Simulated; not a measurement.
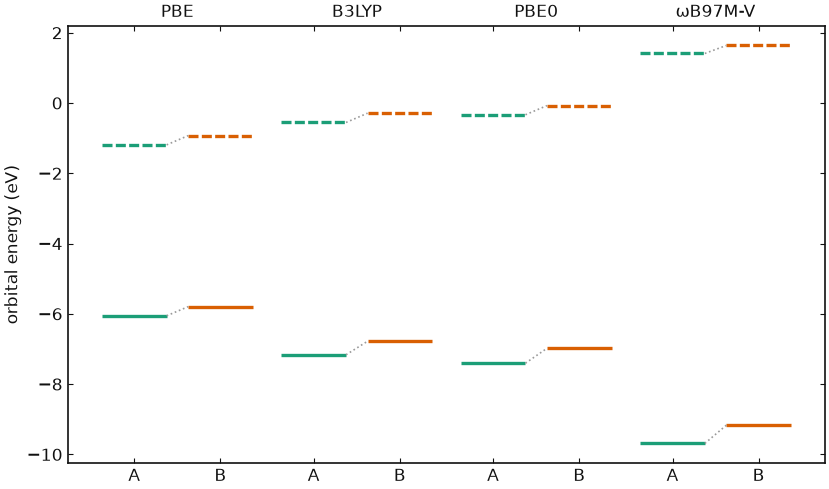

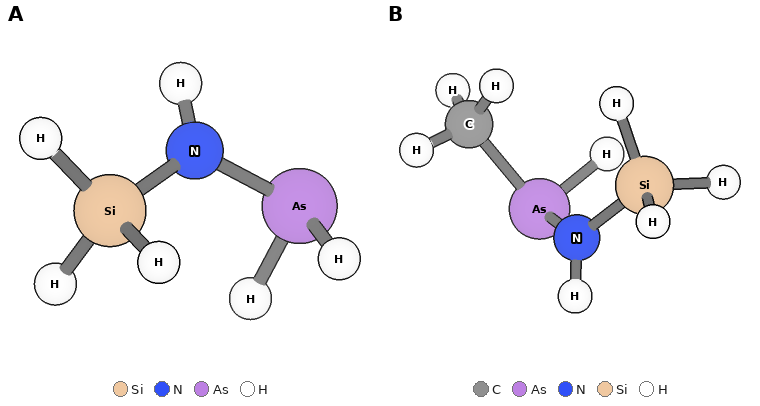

One change: A, SiAsNH₆ (SMILES [SiH3]N[AsH2]), becomes B, CH₈AsNSi (SMILES C[AsH]N[SiH3]). H on As is replaced by CH₃. HOMO (solid) and LUMO (dashed) computed in def2-TZVPP at PBE0-D4/def2-TZVP geometries, both minima by their frequencies, gas phase. Empty levels above zero depend strongly on the basis.

> What does the change do to HOMO and LUMO?

PBE: the HOMO rises by 0.26 eV, the LUMO rises by 0.26 eV, and the separation goes from 4.86 to 4.87 eV. B3LYP: the HOMO rises by 0.39 eV, the LUMO rises by 0.26 eV, and the separation goes from 6.61 to 6.49 eV. PBE0: the HOMO rises by 0.42 eV, the LUMO rises by 0.26 eV, and the separation goes from 7.07 to 6.91 eV. ωB97M-V: the HOMO rises by 0.52 eV, the LUMO rises by 0.23 eV, and the separation goes from 11.10 to 10.81 eV.

> Do the functionals agree on the effect?

They agree on the direction for both levels; the HOMO shift lies between 0.26 and 0.52 eV and the LUMO shift between 0.23 and 0.26 eV, while the separations themselves differ by up to 6.2 eV between functionals.

Caveats: one conformer of each flexible molecule.
